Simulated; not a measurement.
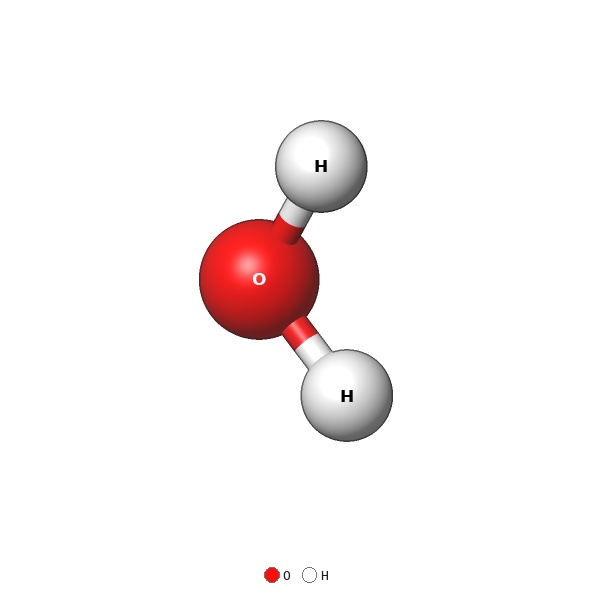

The geometry was computed by an optimisation with PBE0-D4/def2-TZVP. Method: RKS PBE0-D4/def2-TZVP.

Computed properties:

The species is H2O.
- dipole moment: 2.07 D
- harmonic zero-point energy: 56.4 kJ/mol

Time and hardware: the PBE0-D4/def2-TZVP vibrational analysis behind this (3 atoms in its input) took 0.85 s of wall time on 4 threads of Intel Xeon at 2.7 GHz. The host was shared with other jobs. The program was a development build.
